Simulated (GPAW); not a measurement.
# Band structure of HgI₂

A single layer of HgI₂ with a hexagonal cell, 3.5 Å from its lowest to its highest nuclei, a = 4.186 Å in the plane. The bands below were calculated in GPAW with the LDA functional (a plane-wave cutoff of 450 eV). Dots are the computed points. Zero is the top of the valence band.

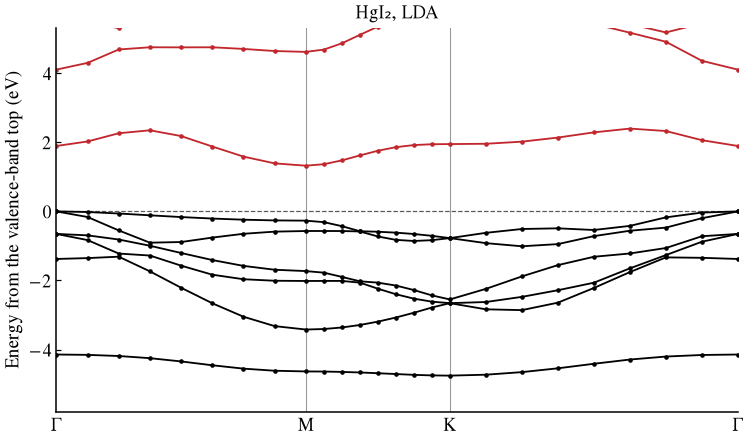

Along this path the valence-band top lies at Γ and the conduction-band bottom at M. The gap between them is 1.32 eV and indirect; the smallest vertical gap is 1.59 eV, at M. The uppermost set of filled bands, five in number, spans 3.4 eV on these lines. A gap of 0.7 eV parts them from the next set. LDA as a rule gives too small a gap, so the measured one is probably larger. Spin–orbit coupling is left out.

Wall times in the study that this comes from, which may hold more runs than are used here (GPAW, LDA, HgI2, 3 atoms, cutoff 450 eV), all on 8 MPI ranks of Intel Xeon 6975P-C (Granite Rapids), shared host:

| run | k-mesh | wall time |
| --- | --- | --- |
| SCF | 9×9×1 | 9.9 s |
| bands | – | 12 s |

Each time is that of one step. Some steps read the files of earlier runs, which need not all be listed here.
